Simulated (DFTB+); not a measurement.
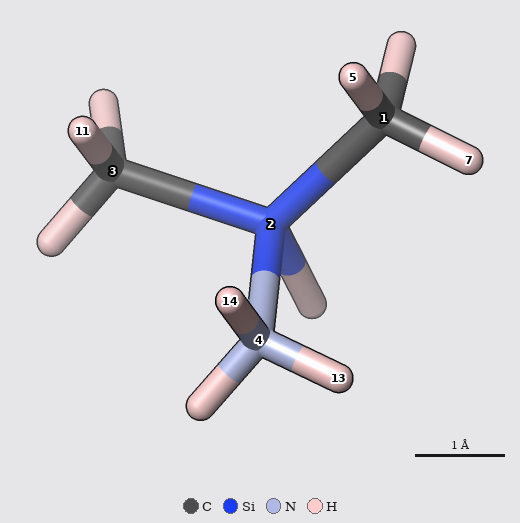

*The input geometry (stick view, seen at a tilt; atoms are numbered from 1 in the order of the input).*

# C₂H₁₀NSi (charge +1): single-point calculation

- system: C₂H₁₀NSi, charge +1, SMILES C[SiH](C)[NH3+]
- method: GFN2-xTB, R-SCC, dispersion built in (DFTB+ 25.1)

The geometry comes from this level: GFN2-xTB.

Input file (dftb_in.hsd):
```
Geometry = xyzFormat {
  <<< "mol.xyz"
}
Hamiltonian = xTB {
  Method = "GFN2-xTB"
  Charge = 1
  Filling = Fermi {
    Temperature [K] = 10
  }
}
Options = {
  WriteResultsTag = Yes
}
ParserOptions = {
  ParserVersion = 14
}
```

File mol.xyz:
```
14

C     -0.766600     1.032250    -1.288090
Si    -0.431160     0.255640     0.396760
C      1.248290     0.589270     1.185730
N     -0.225090    -1.641940    -0.110330
H      0.057800     0.884110    -1.984050
H     -0.903760     2.106390    -1.192140
H     -1.669020     0.643290    -1.755590
H     -1.568630     0.105360     1.296680
H      1.314660     1.621560     1.519980
H      1.430160    -0.033450     2.059530
H      2.071320     0.432930     0.489970
H     -0.044110    -2.226530     0.704790
H     -1.065130    -1.997940    -0.564820
H      0.551270    -1.770950    -0.758420
```

Run as:
```bash
dftb+ > run.log
```

Output:
```
|  DFTB+ development version (commit: a23bfb2)

Reading input file 'dftb_in.hsd'
Parser version: 14

--------------------------------------------------------------------------------

Processed input in HSD format written to 'dftb_pin.hsd'

Starting initialization...
--------------------------------------------------------------------------------
WARNING!
-> Dipole printed for a charged system : origin dependent quantity
OpenMP threads:              1
Chosen random seed:          328677719
Current stacksize:           unlimited
Mode:                        Static calculation
Self consistent charges:     Yes
SCC-tolerance:                 0.100000E-04
Max. scc iterations:                    100
Shell resolved Hubbard:      Yes
Spin polarisation:           No
Nr. of up electrons:            13.000000
Nr. of down electrons:          13.000000
Periodic boundaries:         No
Electronic solver:           Relatively robust
Mixer:                       Broyden mixer
Mixing parameter:                  0.200000
Nr. of chrg. vec. in memory:            100
Max. SCC-cycles:                        100
tblite library version:      0.3.0
-> parametrization:          GFN2-xTB
-> repulsion:                Yes
-> dispersion:               Yes
-> halogen bonding:          No
-> electrostatics:           Yes
   -> isotropic:             Yes
   -> anisotropic:           Yes
   -> third-order:           Yes
Electronic temperature:              0.316682E-04 H      0.861734E-03 eV
Initial charges:             Set automatically (system chrg:   0.100E+01)
Included shells:             C:  s, p
                            Si:  s, p, d
                             N:  s, p
                             H:  s
Extra options:
                             Mulliken analysis

--------------------------------------------------------------------------------

***  Geometry step: 0

 iSCC Total electronic   Diff electronic      SCC error
    1   -0.13535905E+02    0.00000000E+00    0.12123975E+01
    2   -0.13761692E+02   -0.13535905E+02    0.12033051E+01
    3   -0.13804746E+02   -0.22578723E+00    0.10362193E+01
    4   -0.13799950E+02   -0.43053790E-01    0.28061385E+00
    5   -0.13803944E+02    0.47957743E-02    0.22566576E+00
    6   -0.13804215E+02   -0.39944637E-02    0.12627992E+00
    7   -0.13806359E+02   -0.27028790E-03    0.44745455E-01
    8   -0.13807712E+02   -0.21442041E-02    0.29491617E-01
    9   -0.13807943E+02   -0.13527787E-02    0.90322105E-02
   10   -0.13807926E+02   -0.23083900E-03    0.13304993E-01
   11   -0.13807929E+02    0.16443196E-04    0.31338929E-02
   12   -0.13807914E+02   -0.27798331E-05    0.16984826E-02
   13   -0.13807912E+02    0.14575379E-04    0.67103999E-03
   14   -0.13807914E+02    0.22664581E-05    0.11347177E-03
   15   -0.13807913E+02   -0.14883352E-05    0.51225680E-04
   16   -0.13807913E+02    0.41160109E-06    0.59728873E-05

Total Energy:                      -13.6194623698 H         -370.6044 eV
Extrapolated to 0K:                -13.6194623698 H         -370.6044 eV
Total Mermin free energy:          -13.6194623698 H         -370.6044 eV
Force related energy:              -13.6194623698 H         -370.6044 eV

--------------------------------------------------------------------------------
--------------------------------------------------------------------------------
SCC                                    +       0.02 ( 89.8%)       0.03 ( 93.9%)
--------------------------------------------------------------------------------
Missing                                +       0.00 ( 10.2%)       0.00 (  6.1%)
Total                                  =       0.02 (100.0%)       0.03 (100.0%)
--------------------------------------------------------------------------------
```

File detailed.out:
```
Fermi distribution function

Calculation with static geometry

********************************************************************************
 iSCC Total electronic   Diff electronic      SCC error
   16   -0.13807913E+02    0.41160109E-06    0.59728873E-05
********************************************************************************

 Total charge:     1.00000000

 Atomic gross charges (e)
 Atom           Charge
    1      -0.22549251
    2       0.53229723
    3      -0.22550042
    4      -0.31324254
    5       0.09166273
    6       0.08804886
    7       0.08727984
    8      -0.00202543
    9       0.08807427
   10       0.08734723
   11       0.09150185
   12       0.23275932
   13       0.23273454
   14       0.23455504

Nr. of electrons (up):     26.00000000
Atom populations (up)
 Atom       Population
    1       4.22549251
    2       3.46770277
    3       4.22550042
    4       5.31324254
    5       0.90833727
    6       0.91195114
    7       0.91272016
    8       1.00202543
    9       0.91192573
   10       0.91265277
   11       0.90849815
   12       0.76724068
   13       0.76726546
   14       0.76544496

l-shell populations (up)
 Atom Sh.   l       Population
    1   1   0       1.04003621
    1   2   1       3.18545630
    2   1   0       1.43768246
    2   2   1       1.76939839
    2   3   2       0.26062192
    3   1   0       1.04006247
    3   2   1       3.18543795
    4   1   0       1.32561867
    4   2   1       3.98762387
    5   1   0       0.90833727
    6   1   0       0.91195114
    7   1   0       0.91272016
    8   1   0       1.00202543
    9   1   0       0.91192573
   10   1   0       0.91265277
   11   1   0       0.90849815
   12   1   0       0.76724068
   13   1   0       0.76726546
   14   1   0       0.76544496

Orbital populations (up)
 Atom Sh.   l   m       Population  Label
    1   1   0   0       1.04003621  s
    1   2   1  -1       1.07730833  p_y
    1   2   1   0       1.04843773  p_z
    1   2   1   1       1.05971024  p_x
    2   1   0   0       1.43768246  s
    2   2   1  -1       0.35714544  p_y
    2   2   1   0       0.69534449  p_z
    2   2   1   1       0.71690846  p_x
    2   3   2  -2       0.04765145  d_xy
    2   3   2  -1       0.11035201  d_yz
    2   3   2   0       0.02160661  d_z2
    2   3   2   1       0.06835845  d_xz
    2   3   2   2       0.01265341  d_x2-y2
    3   1   0   0       1.04006247  s
    3   2   1  -1       1.07739718  p_y
    3   2   1   0       1.05978844  p_z
    3   2   1   1       1.04825233  p_x
    4   1   0   0       1.32561867  s
    4   2   1  -1       1.42770645  p_y
    4   2   1   0       1.28440387  p_z
    4   2   1   1       1.27551355  p_x
    5   1   0   0       0.90833727  s
    6   1   0   0       0.91195114  s
    7   1   0   0       0.91272016  s
    8   1   0   0       1.00202543  s
    9   1   0   0       0.91192573  s
   10   1   0   0       0.91265277  s
   11   1   0   0       0.90849815  s
   12   1   0   0       0.76724068  s
   13   1   0   0       0.76726546  s
   14   1   0   0       0.76544496  s

Fermi level:                        -0.4779385942 H          -13.0054 eV
Band energy:                       -18.0674472544 H         -491.6403 eV
TS:                                  0.0000000000 H            0.0000 eV
Band free energy (E-TS):           -18.0674472544 H         -491.6403 eV
Extrapolated E(0K):                -18.0674472544 H         -491.6403 eV
Input / Output electrons (q):     26.0000000000     26.0000000000

Energy H0:                         -13.9116181755 H         -378.5544 eV
Energy SCC:                          0.1037049953 H            2.8220 eV
Total Electronic energy:           -13.8079131802 H         -375.7324 eV
Repulsive energy:                    0.1943783849 H            5.2893 eV
Total energy:                      -13.6194623698 H         -370.6044 eV
Extrapolated to 0:                 -13.6194623698 H         -370.6044 eV
Total Mermin free energy:          -13.6194623698 H         -370.6044 eV
Force related energy:              -13.6194623698 H         -370.6044 eV

Non-constrained calculation

SCC converged

Warning: dipole moment is not defined absolutely!
Dipole moment:   -0.27748309   -1.48673137   -0.04039408 au
Dipole moment:   -0.70529171   -3.77889451   -0.10267152 Debye
```

File band.out:
```
 KPT            1  SPIN            1  KWEIGHT    1.0000000000000000
     1    -25.2419  2.00000
     2    -22.6289  2.00000
     3    -20.3789  2.00000
     4    -20.3671  2.00000
     5    -19.8937  2.00000
     6    -19.4907  2.00000
     7    -18.0350  2.00000
     8    -17.1520  2.00000
     9    -16.9431  2.00000
    10    -16.9102  2.00000
    11    -16.8674  2.00000
    12    -16.0700  2.00000
    13    -15.8412  2.00000
    14    -10.1696  0.00000
    15     -9.0598  0.00000
    16     -8.5118  0.00000
    17     -6.4190  0.00000
    18     -5.5763  0.00000
    19     -5.4784  0.00000
    20     -2.1297  0.00000
    21     -0.8970  0.00000
    22     -0.8771  0.00000
    23      1.1300  0.00000
    24      1.3117  0.00000
    25      1.7996  0.00000
    26      2.2603  0.00000
    27      2.3402  0.00000
    28      2.5548  0.00000
    29      7.6835  0.00000
    30      7.8582  0.00000
    31     14.9637  0.00000
```

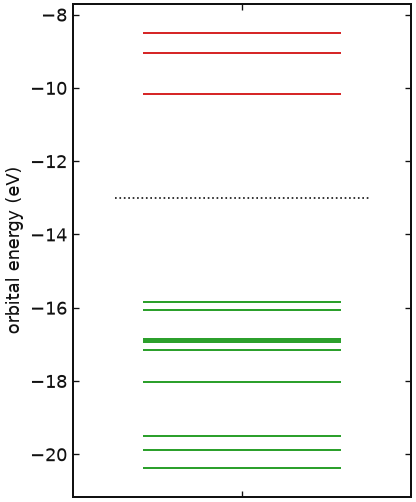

*Orbital energies near the frontier; the dotted line parts filled from empty levels, and levels within 0.02 eV of each other stand side by side.*

Highest filled −15.84 eV, lowest empty −10.17 eV, 5.67 eV apart.

Summary:

- outcome: converged
- Mermin free energy: −13.619462 hartree
- basis functions: 31
- HOMO: −15.84 eV
- LUMO: −10.17 eV
- hardware: 1 thread of Intel Xeon (Sapphire Rapids), 192 GiB of memory available, shared host
- peak memory: 0.071 GiB

Notes:

Settings noted for this run: electronic_temperature.

Run time: the DFTB+ run behind this (14 atoms in its input) took 0.08 s of wall time on one thread of Intel Xeon Platinum 8488C (Sapphire Rapids). The machine was shared, so the time is rough.
